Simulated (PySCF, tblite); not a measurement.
# C4H9BrF2Si: geometry, infrared bands and NMR shifts

Aim: predict the infrared bands and NMR shifts of C4H9BrF2Si (`FC(F)(Br)CCC[SiH3]`).

Computed with tblite 0.8.0 and PySCF 2.14.0, with density-fitted response routines of our own, on a single molecule in the gas phase. Atoms count from 0, in the outputs and in this text.

## 1. The molecule as given

17 atoms, charge 0, multiplicity 1; geometry from: force field or distance geometry start.

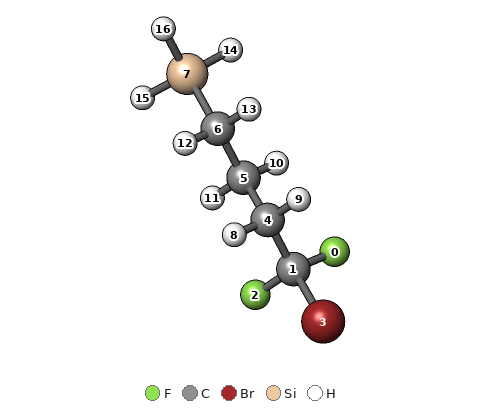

The starting geometry (fluorine green, carbon grey, bromine red, silicon light orange, hydrogen white), atoms numbered.

## 2. Geometry optimisation with GFN2-xTB

What the job is given:

```
{"job": {"kind": "relax", "xc": "GFN2-xTB", "basis": "xTB"}, "charge": 0, "multiplicity": 1}
F      2.497900     1.573000    -0.503100
C      2.505400     0.225400    -0.476300
F      2.329700    -0.217500    -1.733100
Br     4.234800    -0.382700     0.175100
C      1.397600    -0.296800     0.441100
C      0.014900     0.168400    -0.053400
C     -1.095500    -0.351500     0.857500
Si    -2.827500     0.150400     0.377700
H      1.421500    -1.394800     0.458000
H      1.549400     0.060800     1.463600
H     -0.009600     1.264100    -0.082200
H     -0.146800    -0.184000    -1.076500
H     -1.057800    -1.448500     0.900100
H     -0.912400    -0.007300     1.882700
H     -2.956400     1.633900     0.383400
H     -3.143100    -0.359300    -0.975700
H     -3.809200    -0.421900     1.337900
```

On the command line:

```console
OMP_NUM_THREADS=1 python probes_run.py task.json out
```

One launch serves the whole session: the jobs run in the order shown.

Output:

```text
step      E/eV     max force
  0    -773.70940    1.353
  1    -773.75658    0.530
  2    -773.77507    0.295
  3    -773.77948    0.214
  4    -773.78196    0.086
  5    -773.78281    0.066
  6    -773.78330    0.064
  7    -773.78378    0.054
  8    -773.78425    0.050
  9    -773.78457    0.035
 10    -773.78477    0.040
 11    -773.78494    0.046
 12    -773.78514    0.046
 13    -773.78534    0.034
 14    -773.78547    0.025
 15    -773.78556    0.028
 16    -773.78565    0.027
 17    -773.78576    0.028
 18    -773.78587    0.024
 19    -773.78595    0.019
 20    -773.78603    0.020
 21    -773.78612    0.020
 22    -773.78621    0.025
 23    -773.78631    0.025
 24    -773.78641    0.022
 25    -773.78650    0.021
 26    -773.78657    0.021
 27    -773.78663    0.021
 28    -773.78670    0.020
 29    -773.78678    0.025
 30    -773.78686    0.022
 31    -773.78692    0.018
 32    -773.78697    0.018
 33    -773.78700    0.017
 34    -773.78704    0.016
 35    -773.78707    0.011
 36    -773.78709    0.010
```

The steps of the relaxation: (not every step is listed)

| step | energy from step 0 (eV) | largest force (eV/Å) |
| --- | --- | --- |
| 0 | 0.0000 | 1.3526 |
| 1 | -0.0472 | 0.5298 |
| 2 | -0.0657 | 0.2949 |
| 3 | -0.0701 | 0.2138 |
| 4 | -0.0726 | 0.0861 |
| 5 | -0.0734 | 0.0657 |
| 6 | -0.0739 | 0.0636 |
| 7 | -0.0744 | 0.0543 |
| 8 | -0.0749 | 0.0500 |
| 10 | -0.0754 | 0.0396 |
| 12 | -0.0757 | 0.0457 |
| 14 | -0.0761 | 0.0246 |
| 16 | -0.0763 | 0.0267 |
| 18 | -0.0765 | 0.0239 |
| 20 | -0.0766 | 0.0205 |
| 22 | -0.0768 | 0.0245 |
| 24 | -0.0770 | 0.0224 |
| 26 | -0.0772 | 0.0214 |
| 28 | -0.0773 | 0.0202 |
| 30 | -0.0775 | 0.0224 |
| 31 | -0.0775 | 0.0184 |
| 32 | -0.0776 | 0.0184 |
| 33 | -0.0776 | 0.0165 |
| 34 | -0.0776 | 0.0160 |
| 35 | -0.0777 | 0.0107 |
| 36 | -0.0777 | 0.0099 |

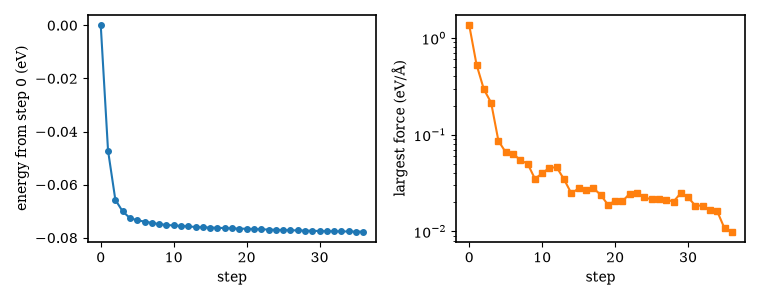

Energy and force, step by step.

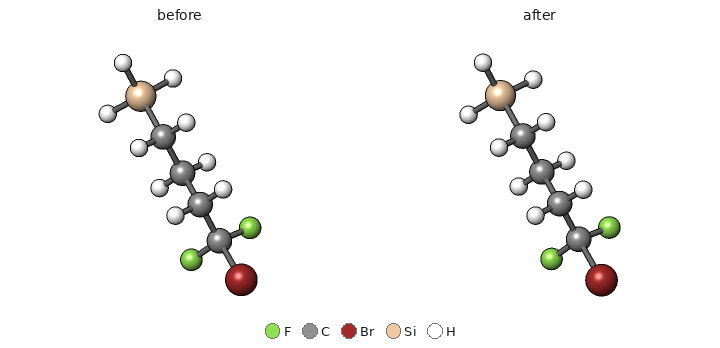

Before and after, at one scale.

Distances of close pairs at the start and the end, largest changes first:

| bond | before (Å) | after (Å) | change (Å) |
| --- | --- | --- | --- |
| C6–Si7 | 1.866 | 1.906 | +0.040 |
| C1–Br3 | 1.945 | 1.980 | +0.034 |
| Si7–H14 | 1.489 | 1.463 | -0.026 |
| Si7–H16 | 1.488 | 1.462 | -0.026 |
| C1–C4 | 1.530 | 1.511 | -0.019 |
| Si7–H15 | 1.480 | 1.463 | -0.017 |
| C4–C5 | 1.540 | 1.533 | -0.008 |
| C6–H12 | 1.098 | 1.092 | -0.007 |

The final coordinates are the input of the step that follows.

## 3. Infrared spectrum with GFN2-xTB

What the job is given:

```
{"job": {"kind": "ir", "xc": "GFN2-xTB", "basis": "xTB"}, "charge": 0, "multiplicity": 1}
F      2.490109     1.565038    -0.520283
C      2.464273     0.225037    -0.468101
F      2.324317    -0.197790    -1.733265
Br     4.254362    -0.361783     0.140634
C      1.377871    -0.298513     0.441831
C     -0.008467     0.155644    -0.027660
C     -1.099459    -0.373865     0.894587
Si    -2.844572     0.167559     0.351077
H      1.437901    -1.389102     0.449350
H      1.575523     0.067585     1.451780
H     -0.039113     1.247353    -0.049335
H     -0.177265    -0.204204    -1.045047
H     -1.042221    -1.463606     0.925252
H     -0.904834    -0.028408     1.911668
H     -2.904571     1.629545     0.358683
H     -3.095105    -0.341963    -0.997517
H     -3.815746    -0.386497     1.292994
```

Output:

```text
mode    cm-1     km/mol
  1      40.2      0.84
  2      66.5      0.85
  3      74.3      0.70
  4     121.5      0.22
  5     128.3      0.03
  6     156.6      0.62
  7     252.3      1.06
  8     272.3      0.82
  9     282.1     21.01
 10     339.5      0.69
 11     370.2      0.87
 12     504.7     14.57
 13     513.2     37.42
 14     541.5     56.36
 15     692.5     42.99
 16     736.5      9.75
 17     770.7      6.56
 18     778.6    169.03
 19     781.7    169.08
 20     792.1    547.63
 21     810.7     43.73
 22     878.4     82.02
 23     959.7     12.75
 24    1028.7    162.67
 25    1058.0     20.97
 26    1087.6      3.52
 27    1161.0     56.34
 28    1172.4    147.16
 29    1224.5     58.02
 30    1250.4      9.79
 31    1288.7      0.35
 32    1302.5      8.42
 33    1358.6     10.30
 34    1449.7      1.62
 35    1488.4      1.65
 36    1490.0      0.91
 37    2271.9    382.26
 38    2272.8    169.26
 39    2282.8    317.49
 40    2965.8     12.88
 41    2977.2     30.96
 42    2984.2      8.76
 43    2985.9     15.94
 44    2990.5     36.86
 45    2994.9     39.02
```

The strongest bands and the atoms that carry them (share of the mass-weighted mode):

| cm⁻¹ | km/mol | atoms |
| --- | --- | --- |
| 779 | 169.0 | H16 51 %, H14 17 %, H15 16 % |
| 782 | 169.1 | H15 42 %, H14 42 % |
| 792 | 547.6 | Si7 22 %, H16 21 %, H14 18 %, H15 18 % |
| 1029 | 162.7 | C1 25 %, H12 12 %, H13 12 %, H8 11 % |
| 1172 | 147.2 | C1 68 %, C4 13 % |
| 2272 | 382.3 | H15 62 %, H14 34 % |
| 2273 | 169.3 | H14 63 %, H15 35 % |
| 2283 | 317.5 | H16 97 % |

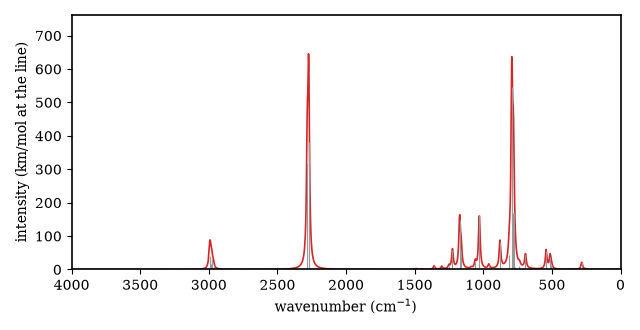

The infrared spectrum from these modes, unscaled. Lines are broadened to a width of 14 cm⁻¹ (Lorentzian).

## 4. Shielding tensors: PBE0/pcSseg-1

Settings changed since step 3:

```diff
@@ -1,2 +1,2 @@
-{"job": {"kind": "ir", "xc": "GFN2-xTB", "basis": "xTB"}, "charge": 0, "multiplicity": 1}
+{"job": {"kind": "nmr", "xc": "PBE0", "basis": "pcSseg-1"}, "charge": 0, "multiplicity": 1}
 F      2.490109     1.565038    -0.520283
```

Method: GIAO PBE0/pcSseg-1 NMR shielding, non-relativistic, gas phase.

Output:

```text
coarse grid: 67312 points
cycle   1  E = -3219.9268721525  dE = -4.159e-01  |g| = 1.032e+00  |ddm| = 3.640e+00
cycle   2  E = -3219.7784028909  dE =  1.485e-01  |g| = 1.284e+00  |ddm| = 1.187e+00
cycle   3  E = -3220.0504105898  dE = -2.720e-01  |g| = 2.168e-01  |ddm| = 8.384e-01
cycle   4  E = -3220.0573877743  dE = -6.977e-03  |g| = 5.970e-02  |ddm| = 1.683e-01
cycle   5  E = -3220.0579442344  dE = -5.565e-04  |g| = 1.405e-02  |ddm| = 6.653e-02
cycle   6  E = -3220.0579958915  dE = -5.166e-05  |g| = 2.648e-03  |ddm| = 1.802e-02
cycle   7  E = -3220.0579973201  dE = -1.429e-06  |g| = 8.190e-04  |ddm| = 2.908e-03
final grid: 141392 points
cycle   8  E = -3220.0580070391  dE =  3.083e-08  |g| = 9.905e-04  |ddm| = 1.882e-03
cycle   9  E = -3220.0580069225  dE =  1.166e-07  |g| = 1.231e-03  |ddm| = 1.879e-03
cycle  10  E = -3220.0580072492  dE = -3.267e-07  |g| = 9.340e-05  |ddm| = 1.110e-03
cycle  11  E = -3220.0580072508  dE = -1.610e-09  |g| = 9.423e-06  |ddm| = 9.471e-05
cycle  12  E = -3220.0580072508  dE = -2.365e-11  |g| = 4.366e-06  |ddm| = 1.221e-05
converged SCF energy = -3220.0580072508

GIAO shielding tensors (ppm)
atom      isotropic    diamagn.    paramagn.     s11        s22        s33       span
  0 F      232.295     473.208    -240.913    146.642    269.850    280.393    133.751
  1 C       40.229     234.770    -194.540     30.041     35.888     54.759     24.718
  2 F      232.307     473.657    -241.350    146.667    269.809    280.444    133.777
  3 Br    1698.988    3120.479   -1421.491    968.582   1153.092   2975.291   2006.709
  4 C      131.533     249.525    -117.993    100.559    122.142    171.896     71.337
  5 C      162.508     250.655     -88.146    148.851    163.034    175.640     26.788
  6 C      175.600     250.942     -75.342    166.521    168.604    191.673     25.152
  7 Si     419.044     879.003    -459.959    393.104    398.989    465.039     71.934
  8 H       29.149      30.611      -1.461     24.313     30.813     32.322      8.009
  9 H       29.151      30.525      -1.374     24.308     30.815     32.331      8.022
 10 H       30.077      33.416      -3.340     23.785     32.494     33.951     10.166
 11 H       30.078      33.562      -3.484     23.792     32.485     33.958     10.166
 12 H       31.118      31.574      -0.456     25.939     30.658     36.757     10.818
 13 H       31.121      31.391      -0.270     25.942     30.666     36.756     10.814
 14 H       27.903      28.553      -0.650     24.382     26.439     32.888      8.506
 15 H       27.903      28.576      -0.673     24.383     26.435     32.890      8.507
 16 H       27.742      27.843      -0.101     24.183     25.337     33.707      9.524
```

Wall time 91 s (1 thread of Arm Neoverse N1, shared host); peak memory 1 GiB.

The references, computed at this level on geometries of the same kind, shield at (ppm): 1H TMS 31.72, 13C TMS 186.9, 29Si TMS 349.2, 19F CFCl3 170.9, 79Br HBr 2622. Their shielding less the atom's gives the shift. The references are single molecules in the gas phase, so shifts against H2O, NH3, PH3, H3PO4 or CFCl3 are not on the usual liquid scales and can be off by tens of ppm. Atoms listed in one row are averaged.

| atoms | environment | σ (ppm) | δ (ppm) | δ scaled to CDCl3 |
| --- | --- | --- | --- | --- |
| C1 | fully substituted sp3 carbon bonded to Br and 2 F | 40.2 | 146.7 | 126.4 |
| C4 | sp3 CH2 | 131.5 | 55.4 | 52.1 |
| C5 | sp3 CH2 | 162.5 | 24.4 | 21.9 |
| C6 | sp3 CH2 bonded to Si | 175.6 | 11.3 | 9.1 |
| H14, H15, H16 | hydrogen on a silicon bonded to C | 27.85 | 3.87 | – |
| H8, H9 | hydrogen on an sp3 CH2 | 29.15 | 2.57 | 2.53 |
| H10, H11 | hydrogen on an sp3 CH2 | 30.08 | 1.64 | 1.65 |
| H12, H13 | hydrogen on an sp3 CH2 bonded to Si | 31.12 | 0.60 | 0.67 |
| F0, F2 | fluorine of a CF2 group | 232.3 | -61.4 | – |
| Br3 | bromine bonded to C | 1699 | 923 | – |
| Si7 | silicon bonded to C, 3 H | 419.0 | -69.9 | – |

The scaled column applies a straight-line fit of computed shieldings to shifts measured in CDCl3, with any fitted terms for Cl, Br or S neighbours, and one for carbons that bear F (root-mean-square error 0.16 ppm for H, 1.9 ppm for C).

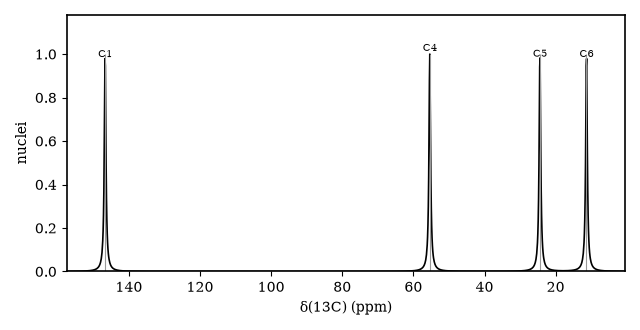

13C lines at the computed shifts, without couplings. Lines are broadened to a width of 0.54 ppm (Lorentzian).

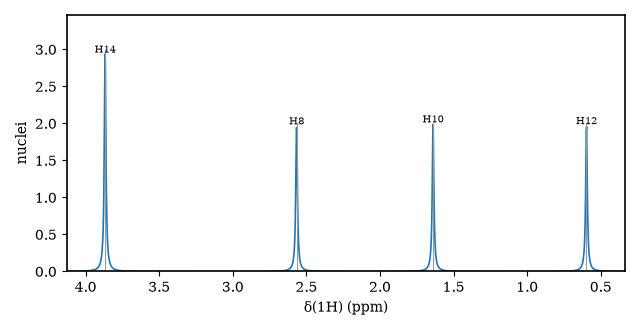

1H lines at the computed shifts, without couplings. Lines are broadened to a width of 0.01 ppm (Lorentzian).

The run also stored atomic charges by several schemes (e):

| atoms | Mulliken | IAO | Hirshfeld | ESP fit |
| --- | --- | --- | --- | --- |
| F0, F2 | -0.25 | -0.27 | -0.08 | -0.07 |
| C1 | 0.46 | 0.53 | 0.20 | 0.00 |
| Br3 | -0.12 | -0.08 | -0.07 | -0.04 |
| C4 | -0.17 | -0.29 | -0.09 | -0.29 |
| C5 | -0.28 | -0.25 | -0.07 | 0.56 |
| C6 | -0.52 | -0.53 | -0.15 | -0.42 |
| Si7 | 0.51 | 0.61 | 0.32 | 0.36 |

Hirshfeld charges:

F0 -0.08; C1 0.20; F2 -0.08; Br3 -0.07; C4 -0.09; C5 -0.07; C6 -0.15; Si7 0.32; H8 0.05; H9 0.05; H10 0.04; H11 0.04; H12 0.04; H13 0.04; H14 -0.08; H15 -0.08; H16 -0.08

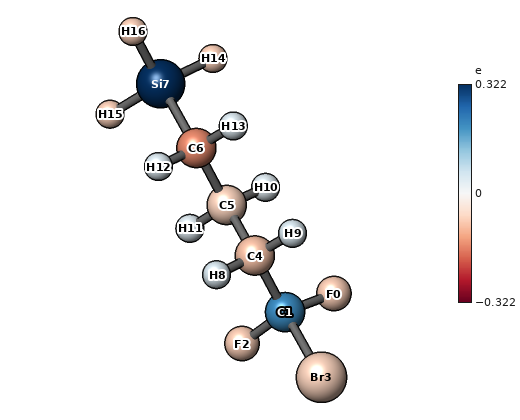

Hirshfeld charges, as colours on the atoms.

Mayer bond orders: F0–C1 0.97, C1–F2 0.97, C1–Br3 1.02, C1–C4 0.95, C4–C5 1.00, C5–C6 1.04, C6–Si7 0.91.

The fields below are evaluated on a grid from the run's orbitals.

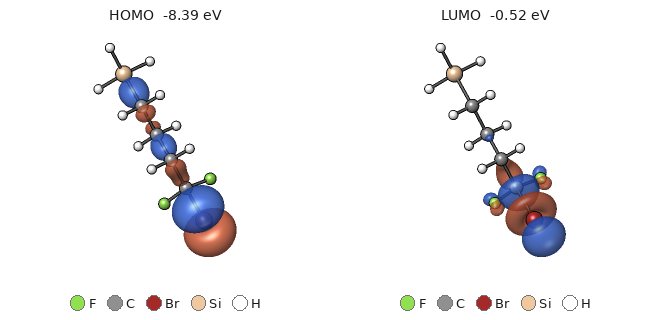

Frontier orbitals at PBE0/pcSseg-1; each surface holds 70 % of the orbital's density, blue and red mark the sign.

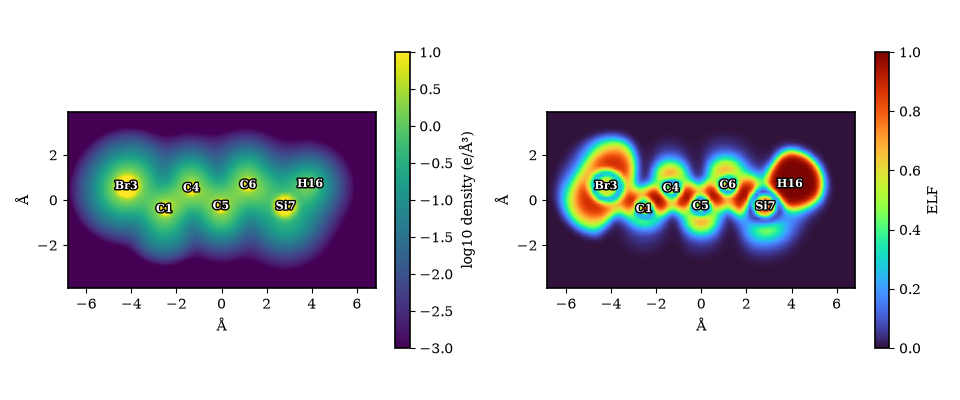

Density (left) and ELF (right) in a plane through or near 7 of the atoms.

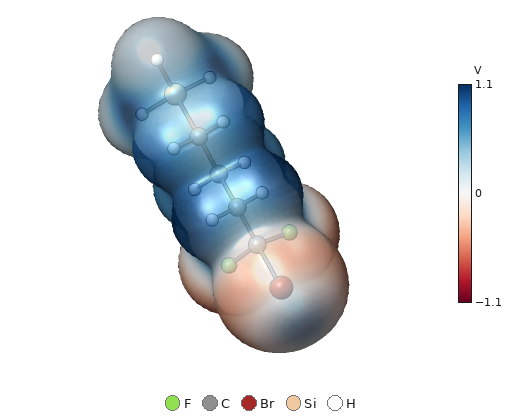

The potential that a unit positive charge feels on the 0.002 e/bohr³ surface, from -0.60 V near F0 to 1.10 V near H8.

## 5. What came out

| quantity | value |
| --- | --- |
| strongest single infrared mode (GFN2-xTB) | 792 cm⁻¹, 548 km/mol |
| zero-point energy (GFN2-xTB) | 74.3 kcal/mol |
| 13C shifts against TMS (PBE0/pcSseg-1) | 146.7, 55.4, 24.4, 11.3 ppm |
| 1H shifts against TMS (PBE0/pcSseg-1, means over atoms taken as alike) | 3.87, 2.57, 1.64, 0.60 ppm |
| 19F shifts against CFCl3 (PBE0/pcSseg-1, means over atoms taken as alike) | -61.4 ppm |
| 79Br shifts against HBr (PBE0/pcSseg-1) | 923 ppm |
| 29Si shifts against TMS (PBE0/pcSseg-1) | -69.9 ppm |
| surface potential, least and greatest | -0.60 V and 1.10 V |

Relaxing lowered the energy by 0.078 eV in 36 steps; the close pair that moved most is C6–Si7, from 1.866 to 1.906 Å. All 45 modes are real, so the xTB geometry is a minimum. The strongest single mode, at 792 cm⁻¹, has its largest shares on Si7, H16, H14 and H15 (the list is cut at 4 atoms). Unscaled tight-binding wavenumbers are off by several per cent, some by more. Its intensities can rank the bands wrongly. C1 stands next to heavy halogen, whose spin-orbit shielding this run leaves out, so the computed shift lies too far downfield, most of all for carbon beside Br or I. At PBE0/pcSseg-1: The largest span, 2007 ppm, is at Br3, where the paramagnetic term is -1421 ppm. At PBE0/pcSseg-1, counted by nearest atom on the grid, the HOMO lies on Br3 72 %; C6 6 %, the LUMO on Br3 47 %; C1 36 %. Spin-orbit coupling is left out, which matters for shieldings and couplings at and beside the heavy atoms.
